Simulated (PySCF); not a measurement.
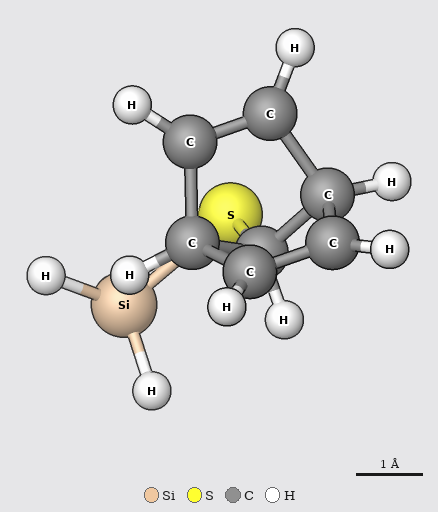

C7H10SSi, before the relaxation. The picture is a ball-and-stick view, seen from a free direction.

The start comes from GFN2-xTB. Its atoms were then displaced at random by about 0.01 Å.

Computed with PBE0-D3(BJ)/def2-SVP geometry optimisation, gas phase in PySCF 2.14.0, density-fitted response routines.

```xyz
19

Si    3.0451    0.5784   -0.5089
S     1.3267    1.4924    0.4404
C     0.2387    0.0376    0.6410
C    -1.1293    0.3910    1.1271
C    -1.6764    1.0943   -0.1210
C    -1.1461    0.5000   -1.1633
C    -0.2546   -0.6300   -0.6375
C    -1.1922   -1.6144    0.0184
C    -1.7446   -1.0091    1.0940
H     3.3030   -0.6552    0.1840
H     4.0637    1.5894   -0.3393
H     2.7206    0.3508   -1.9101
H     0.7483   -0.6451    1.3045
H    -1.2758    0.9272    2.0763
H    -2.3639    1.9138   -0.0781
H    -1.2861    0.7101   -2.1974
H     0.4661   -1.0298   -1.3326
H    -1.4000   -2.6018   -0.3484
H    -2.4740   -1.3925    1.7716
```

Predict the outcome.

Answer. The energy falls by 7.24 kcal/mol in 13 geometry steps. The largest move after the best rigid fit is that of H12, 1.11 Å. By element the largest moves are H 1.11 Å, S 0.47 Å, C 0.35 Å, Si 0.33 Å. Among the contacts that change: Si1–H10 1.438 → 1.496 Å, C3–C4 1.494 → 1.551 Å, Si1–H11 1.445 → 1.491 Å, Si1–H12 1.456 → 1.496 Å. Among the angles between lasting bonds that change: S2–Si1–H10 107.0° → 111.8°, H10–Si1–H11 114.6° → 109.9°, C3–C4–H14 121.2° → 116.9°. Among other motions, torsion angles change about S2–C3 by about 35°.

The structure at the end:

```xyz
19

Si    3.1731    0.5681   -0.2024
S     1.2784    1.5423   -0.0262
C     0.2646    0.0597    0.3286
C    -1.0551    0.3605    1.0863
C    -1.7902    1.1438   -0.0076
C    -1.4571    0.5912   -1.1769
C    -0.4951   -0.5615   -0.8775
C    -1.2703   -1.6202   -0.0884
C    -1.6040   -1.0691    1.0846
H     3.5642   -0.1205    1.0670
H     4.1622    1.6361   -0.5266
H     3.1679   -0.4562   -1.2933
H     0.8760   -0.6846    0.8610
H    -0.9663    0.8509    2.0634
H    -2.4847    1.9634    0.1761
H    -1.8135    0.8575   -2.1718
H     0.1115   -0.9220   -1.7174
H    -1.5106   -2.6191   -0.4541
H    -2.1818   -1.5129    1.8958
```

After the run, drawn alike:

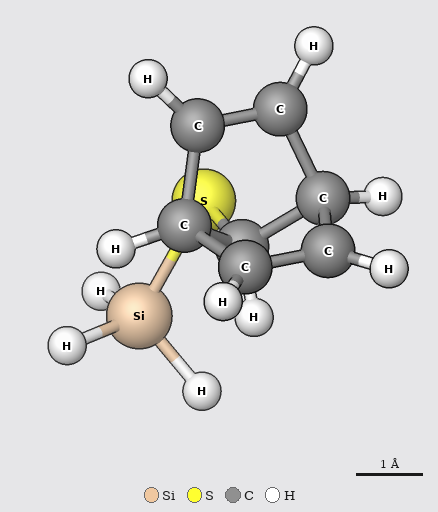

Time and hardware: the PBE0-D3(BJ)/def2-SVP geometry optimisation behind this (19 atoms in its input) took 6.5 min of wall time on one thread of Intel Xeon Platinum 8175M, with a peak memory of 0.87 GiB. The host was shared with other jobs, which can slow a run.
